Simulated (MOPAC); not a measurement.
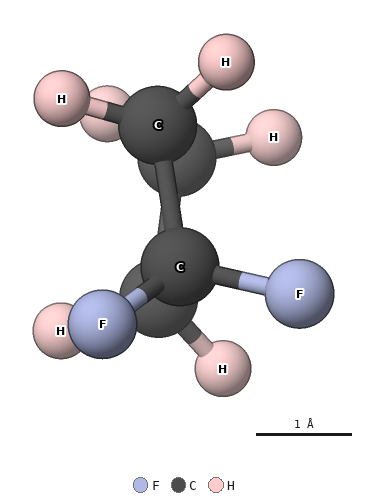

Figure 1. The input geometry (ball-and-stick view, seen at an oblique angle). Bond lengths as drawn: C–C 1.53 to 1.57 Å, C–F 1.35 to 1.36 Å and C–H 1.07 to 1.10 Å.

## Run report: C4H6F2, geometry relaxation (part 1 of 2)

C4H6F2, SMILES FC1(F)CCC1, computed with PM6, closed shell (MOPAC 23.2.5).

The atoms were displaced at random from an optimised geometry.

## Input (job.mop)
```
PM6 MULLIK GNORM=0.02 BONDS CYCLES=300 EF DISP THREADS=1 AUX(PRECISION=6)
C4H6F2
FC1(F)CCC1
F     -0.498468    -2.071993     0.621709
C      0.122877    -0.868677     0.538228
F      1.176404    -0.941613     1.380637
C      0.534826    -0.392024    -0.856688
C      0.040092     1.005841    -0.482163
C     -0.734639     0.387661     0.732591
H      1.582601    -0.544731    -1.117880
H     -0.086111    -0.878111    -1.614320
H     -0.589803     1.523378    -1.219476
H      0.866916     1.658934    -0.171579
H     -0.617211     0.864039     1.707813
H     -1.763685     0.191007     0.508022
```

Hardware: 1 thread of AMD EPYC (Zen 3), 64 GiB of memory available, shared host.

Launch command:
```bash
mopac job.mop
```

## Output
```
MOPAC v23.2.5
PM6 CALCULATION RESULTS

 *  PM6        - The PM6 Hamiltonian to be used
 *  EF         - USE EF ROUTINE FOR MINIMUM SEARCH
 *  THREADS=1  - MULTI-THREADING NOT USED
 *  CYCLES=    - DO A MAXIMUM OF 300 STEPS
 *  GNORM      - EXIT WHEN GRADIENT NORM DROPS BELOW 0.020
 *  AUX        - OUTPUT AUXILIARY INFORMATION
 *  DISP       - PRINT DISPERSION AND HYDROGEN BOND ENERGIES
 *  BONDS      - FINAL BOND-ORDER MATRIX TO BE PRINTED
 *  MULLIK     - THE MULLIKEN ANALYSIS TO BE PERFORMED
PM6 MULLIK GNORM=0.02 BONDS CYCLES=300 EF DISP THREADS=1 AUX(PRECISION=6)
 C4H6F2
 FC1(F)CCC1
   ATOM   CHEMICAL          X               Y               Z
  NUMBER   SYMBOL      (ANGSTROMS)     (ANGSTROMS)     (ANGSTROMS)

     1       F         -0.49846800  *  -2.07199300  *   0.62170900  *
     2       C          0.12287700  *  -0.86867700  *   0.53822800  *
     3       F          1.17640400  *  -0.94161300  *   1.38063700  *
     4       C          0.53482600  *  -0.39202400  *  -0.85668800  *
     5       C          0.04009200  *   1.00584100  *  -0.48216300  *
     6       C         -0.73463900  *   0.38766100  *   0.73259100  *
     7       H          1.58260100  *  -0.54473100  *  -1.11788000  *
     8       H         -0.08611100  *  -0.87811100  *  -1.61432000  *
     9       H         -0.58980300  *   1.52337800  *  -1.21947600  *
    10       H          0.86691600  *   1.65893400  *  -0.17157900  *
    11       H         -0.61721100  *   0.86403900  *   1.70781300  *
    12       H         -1.76368500  *   0.19100700  *   0.50802200  *

          CARTESIAN COORDINATES

    NO.       ATOM           X           Y           Z

     1         F         -0.4985     -2.0720      0.6217
     2         C          0.1229     -0.8687      0.5382
     3         F          1.1764     -0.9416      1.3806
     4         C          0.5348     -0.3920     -0.8567
     5         C          0.0401      1.0058     -0.4822
     6         C         -0.7346      0.3877      0.7326
     7         H          1.5826     -0.5447     -1.1179
     8         H         -0.0861     -0.8781     -1.6143
     9         H         -0.5898      1.5234     -1.2195
    10         H          0.8669      1.6589     -0.1716
    11         H         -0.6172      0.8640      1.7078
    12         H         -1.7637      0.1910      0.5080

           Empirical Formula: C4 H6 F2  =    12 atoms

      MOLECULAR POINT GROUP   :   Cs

      RHF CALCULATION, NO. OF DOUBLY OCCUPIED LEVELS = 18

          Geometry optimization using EF

          DIAGONAL MATRIX USED AS START HESSIAN
```

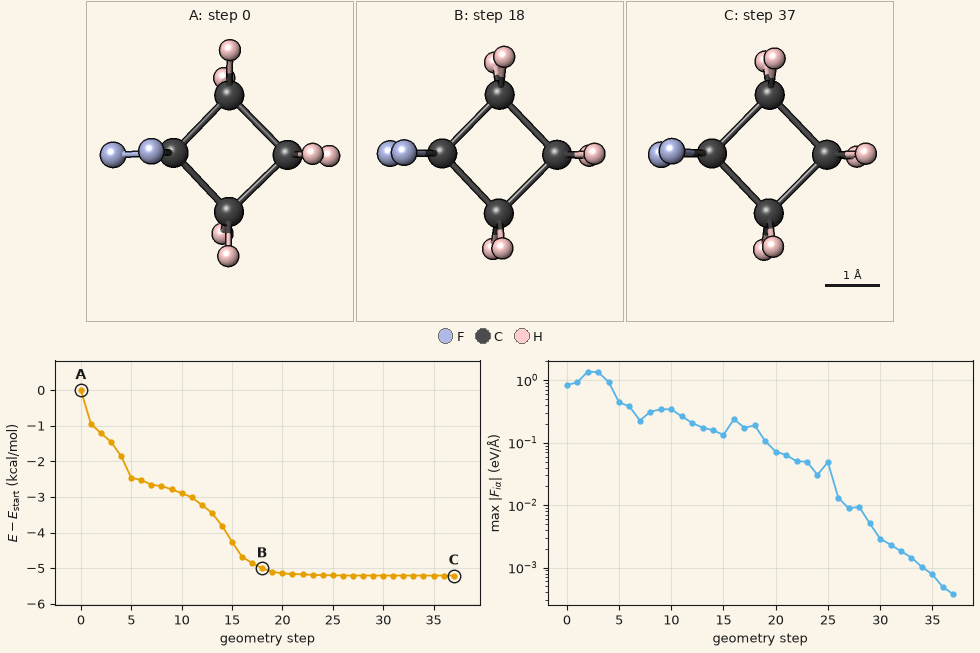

Figure 2. Frames of the relaxation (ball-and-stick view, seen on its broad side) above the curves, on which the letters mark them (steps are counted from 0).

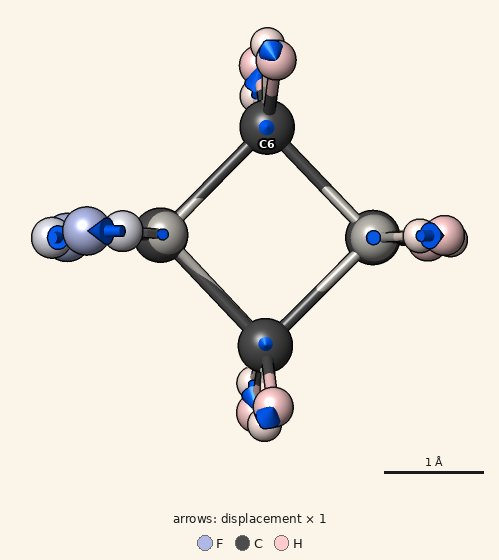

Figure 3. Start (faint) and end (solid) with the displacements as blue arrows, at true length (ball-and-stick view, seen on its broad side). The two geometries are laid on each other by the best rigid fit. The largest move after the best rigid fit is that of F3, 0.43 Å. Largest moves by element: F 0.43 Å, H 0.39 Å, C 0.13 Å. Distances before and after: C6–H12 1.071 → 1.097 Å, C4–C5 1.529 → 1.550 Å, C5–C6 1.568 → 1.550 Å, C2–C4 1.531 → 1.543 Å. Among the angles that change: C2–C4–H8 109.9° → 115.2°, C5–C4–H7 119.8° → 115.1°, H11–C6–H12 111.8° → 107.2°. Over 37 geometry steps the energy falls by 5.21 kcal/mol. The largest force component goes from 0.83 to 0.00038 eV/Å. (Atoms are counted from 1 in the order of the input.)

```
 CYCLE:     1 TIME:   0.008 TIME LEFT:  2.00D  GRAD.:    47.833 HEAT: -103.4972
 CYCLE:     2 TIME:   0.000 TIME LEFT:  2.00D  GRAD.:    43.801 HEAT: -104.4452
 CYCLE:     3 TIME:   0.008 TIME LEFT:  2.00D  GRAD.:    54.596 HEAT: -104.7060
 CYCLE:     4 TIME:   0.000 TIME LEFT:  2.00D  GRAD.:    52.759 HEAT: -104.9500
 CYCLE:     5 TIME:   0.008 TIME LEFT:  2.00D  GRAD.:    45.552 HEAT: -105.3524
 CYCLE:     6 TIME:   0.000 TIME LEFT:  2.00D  GRAD.:    18.501 HEAT: -105.9592
 CYCLE:     7 TIME:   0.008 TIME LEFT:  2.00D  GRAD.:    18.534 HEAT: -106.0188
 CYCLE:     8 TIME:   0.008 TIME LEFT:  2.00D  GRAD.:    11.153 HEAT: -106.1562
 CYCLE:     9 TIME:   0.000 TIME LEFT:  2.00D  GRAD.:    17.163 HEAT: -106.1899
 CYCLE:    10 TIME:   0.000 TIME LEFT:  2.00D  GRAD.:    19.105 HEAT: -106.2822
 CYCLE:    11 TIME:   0.008 TIME LEFT:  2.00D  GRAD.:    17.344 HEAT: -106.3896
 CYCLE:    12 TIME:   0.000 TIME LEFT:  2.00D  GRAD.:    18.032 HEAT: -106.5054
 CYCLE:    13 TIME:   0.008 TIME LEFT:  2.00D  GRAD.:    11.128 HEAT: -106.7181
 CYCLE:    14 TIME:   0.000 TIME LEFT:  2.00D  GRAD.:    11.260 HEAT: -106.9423
 CYCLE:    15 TIME:   0.008 TIME LEFT:  2.00D  GRAD.:     9.085 HEAT: -107.2996
 CYCLE:    16 TIME:   0.000 TIME LEFT:  2.00D  GRAD.:     8.181 HEAT: -107.7515
 CYCLE:    17 TIME:   0.008 TIME LEFT:  2.00D  GRAD.:    12.919 HEAT: -108.1816
 CYCLE:    18 TIME:   0.000 TIME LEFT:  2.00D  GRAD.:     8.208 HEAT: -108.3494
 CYCLE:    19 TIME:   0.008 TIME LEFT:  2.00D  GRAD.:     8.215 HEAT: -108.5034
 CYCLE:    20 TIME:   0.000 TIME LEFT:  2.00D  GRAD.:     5.702 HEAT: -108.5942
 CYCLE:    21 TIME:   0.000 TIME LEFT:  2.00D  GRAD.:     4.398 HEAT: -108.6444
 CYCLE:    22 TIME:   0.008 TIME LEFT:  2.00D  GRAD.:     3.686 HEAT: -108.6584
 CYCLE:    23 TIME:   0.000 TIME LEFT:  2.00D  GRAD.:     2.693 HEAT: -108.6724
 CYCLE:    24 TIME:   0.008 TIME LEFT:  2.00D  GRAD.:     3.073 HEAT: -108.6832
 CYCLE:    25 TIME:   0.000 TIME LEFT:  2.00D  GRAD.:     2.280 HEAT: -108.6910
 CYCLE:    26 TIME:   0.008 TIME LEFT:  2.00D  GRAD.:     2.691 HEAT: -108.6962
 CYCLE:    27 TIME:   0.000 TIME LEFT:  2.00D  GRAD.:     0.666 HEAT: -108.7021
 CYCLE:    28 TIME:   0.000 TIME LEFT:  2.00D  GRAD.:     0.441 HEAT: -108.7027
 CYCLE:    29 TIME:   0.008 TIME LEFT:  2.00D  GRAD.:     0.361 HEAT: -108.7033
 CYCLE:    30 TIME:   0.000 TIME LEFT:  2.00D  GRAD.:     0.232 HEAT: -108.7035
 CYCLE:    31 TIME:   0.008 TIME LEFT:  2.00D  GRAD.:     0.144 HEAT: -108.7036
 CYCLE:    32 TIME:   0.000 TIME LEFT:  2.00D  GRAD.:     0.130 HEAT: -108.7036
 CYCLE:    33 TIME:   0.000 TIME LEFT:  2.00D  GRAD.:     0.098 HEAT: -108.7036
 CYCLE:    34 TIME:   0.008 TIME LEFT:  2.00D  GRAD.:     0.093 HEAT: -108.7037
 CYCLE:    35 TIME:   0.000 TIME LEFT:  2.00D  GRAD.:     0.061 HEAT: -108.7037
 CYCLE:    36 TIME:   0.008 TIME LEFT:  2.00D  GRAD.:     0.039 HEAT: -108.7037
 CYCLE:    37 TIME:   0.000 TIME LEFT:  2.00D  GRAD.:     0.027 HEAT: -108.7037
 CYCLE:    38 TIME:   0.008 TIME LEFT:  2.00D  GRAD.:     0.019 HEAT: -108.7037

     GRADIENT =  0.01901 IS LESS THAN CUTOFF =  0.02000

 -------------------------------------------------------------------------------
 PM6 MULLIK GNORM=0.02 BONDS CYCLES=300 EF DISP THREADS=1 AUX(PRECISION=6)
 C4H6F2
 FC1(F)CCC1

     GEOMETRY OPTIMISED USING EIGENVECTOR FOLLOWING (EF).
     SCF FIELD WAS ACHIEVED

                              PM6 CALCULATION

          FINAL HEAT OF FORMATION =       -108.70368 KCAL/MOL =    -454.81620 KJ/MOL

          TOTAL ENERGY            =     -34917.20866 KCAL/MOL = ELECTRONIC ENERGY + CORE-CORE REPULSION
          ENERGY OF ATOMS         =      34808.50498 KCAL/MOL
                              SUM =       -108.70368 KCAL/MOL
          DISPERSION ENERGY       =          0.00000 KCAL/MOL
                              SUM =       -108.70368 KCAL/MOL = FINAL HEAT OF FORMATION

          TOTAL ENERGY            =      -1514.15348 EV
          ELECTRONIC ENERGY       =      -4901.95998 EV
          CORE-CORE REPULSION     =       3387.80650 EV
          COSMO AREA              =        119.07 SQUARE ANGSTROMS
          COSMO VOLUME            =        107.01 CUBIC ANGSTROMS

          GRADIENT NORM           =          0.01901          =       0.00549 PER ATOM
          IONIZATION POTENTIAL    =         12.030535 EV
          HOMO LUMO ENERGIES (EV) =        -12.031  2.363
          NO. OF FILLED LEVELS    =         18
          MOLECULAR WEIGHT        =         92.0882         POINT GROUP:  C2v

          MOLECULAR DIMENSIONS (Angstroms)

            Atom       Atom       Distance
            H     9    F     3     4.13460
            H    12    H     7     3.84840
            F     1    H    10     3.12448

          SCF CALCULATIONS        =         42

          WALL-CLOCK TIME         =      0.148 SECONDS
          COMPUTATION TIME        =      0.117 SECONDS

   ATOM   CHEMICAL          X               Y               Z
  NUMBER   SYMBOL      (ANGSTROMS)     (ANGSTROMS)     (ANGSTROMS)

     1       F         -0.57885127  *  -1.99099556  *   0.52893039  *
     2       C          0.15632513  *  -0.86000260  *   0.54701747  *
     3       F          1.11097644  *  -1.16729685  *   1.44927949  *
     4       C          0.65530311  *  -0.35333508  *  -0.82275423  *
     5       C         -0.12222807  *   0.96398389  *  -0.57442142  *
     6       C         -0.62013422  *   0.44958555  *   0.79997696  *
     7       H          1.74337386  *  -0.24159038  *  -0.91199282  *
     8       H          0.31729310  *  -0.93676202  *  -1.68857763  *
     9       H         -0.92150030  *   1.15875135  *  -1.29906821  *
    10       H          0.51097685  *   1.85725509  *  -0.51868533  *
    11       H         -0.28236888  *   1.03381016  *   1.66545792  *
    12       H         -1.70831543  *   0.33844593  *   0.88861317  *

                             CARTESIAN COORDINATES

   1    F       -0.578851266    -1.990995559     0.528930388
   2    C        0.156325129    -0.860002602     0.547017471
   3    F        1.110976436    -1.167296855     1.449279487
   4    C        0.655303113    -0.353335076    -0.822754234
   5    C       -0.122228068     0.963983887    -0.574421424
   6    C       -0.620134219     0.449585551     0.799976958
   7    H        1.743373865    -0.241590382    -0.911992825
   8    H        0.317293103    -0.936762017    -1.688577626
   9    H       -0.921500298     1.158751350    -1.299068207
  10    H        0.510976851     1.857255095    -0.518685326
  11    H       -0.282368879     1.033810157     1.665457917
  12    H       -1.708315430     0.338445927     0.888613170

           Empirical Formula: C4 H6 F2  =    12 atoms

      MOLECULAR POINT GROUP   :   C2v

                  EIGENVALUES
 -41.59508 -41.39101 -30.28962 -23.95492 -23.29477 -19.79400 -18.34716 -17.76471
 -17.43402 -16.12972 -15.90858 -15.70605 -14.96297 -13.88692 -13.18977 -12.50246
 -12.26061 -12.03053   2.36273   2.82735   2.93938   3.01264   3.06726   4.51269
   4.93945   5.23912   5.71761   5.84109   5.88556   5.90366

              NET ATOMIC CHARGES AND DIPOLE CONTRIBUTIONS

  ATOM NO.   TYPE          CHARGE      No. of ELECS.   s-Pop       p-Pop
    1          F          -0.207660        7.2077     1.97057     5.23709
    2          C           0.429578        3.5704     1.14627     2.42415
    3          F          -0.207614        7.2076     1.97056     5.23705
    4          C          -0.378825        4.3788     1.11205     3.26677
    5          C          -0.223976        4.2240     1.09023     3.13375
    6          C          -0.378832        4.3788     1.11206     3.26678
    7          H           0.170804        0.8292     0.82920
    8          H           0.170803        0.8292     0.82920
    9          H           0.142047        0.8580     0.85795
   10          H           0.142053        0.8579     0.85795
   11          H           0.170809        0.8292     0.82919
   12          H           0.170812        0.8292     0.82919
 DIPOLE           X         Y         Z       TOTAL
 POINT-CHG.    -0.363     2.380    -1.463     2.817
 HYBRID         0.038    -0.251     0.154     0.297
 SUM           -0.325     2.130    -1.309     2.521

          ATOMIC ORBITAL ELECTRON POPULATIONS
```
